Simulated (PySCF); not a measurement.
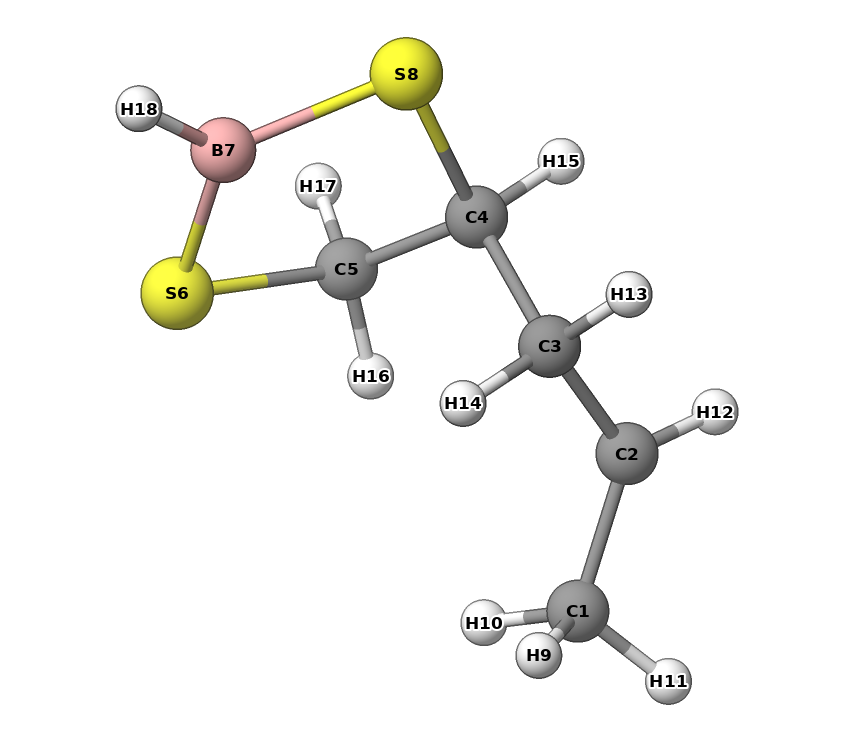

State: neutral, doublet. Computed geometry: GFN2-xTB optimisation. No frequency run is at hand to confirm it as a minimum. Method: UKS B3LYP, pcH-1 on B C H S, non-relativistic (PySCF 2.14.0).

Give the isotropic hyperfine couplings (Fermi-contact term alone) of C1, C2, C3, C4, C5, S6, B7, S8, H9, H10, H11, H12, H13, H14, H15, H16, H17, H18.

| atom | isotope | a_iso (MHz) |
| --- | --- | --- |
| C1 | 13C | −34.4 |
| C2 | 13C | 93.2 |
| C3 | 13C | −31.7 |
| C4 | 13C | 77.4 |
| C5 | 13C | −1.2 |
| S6 | 33S | 0.3 |
| B7 | 11B | −0.4 |
| S8 | 33S | −0.4 |
| H9 | 1H | 52.2 |
| H10 | 1H | 159.5 |
| H11 | 1H | 29.6 |
| H12 | 1H | −62.4 |
| H13 | 1H | 103.5 |
| H14 | 1H | 3.0 |
| H15 | 1H | −1.9 |
| H16 | 1H | −0.4 |
| H17 | 1H | 0.8 |
| H18 | 1H | 2.0 |

The geometry is semi-empirical. Around B such bond lengths and angles can be off by a tenth of an ångström or more and by several degrees, and values that hang on the shape move with them.

Timing: the PySCF run behind this (18 atoms in its input) needed 59 s of wall time on one thread of AMD EPYC 9R45, with a peak memory of 1.2 GiB. The host was shared with other jobs, which can slow a run.
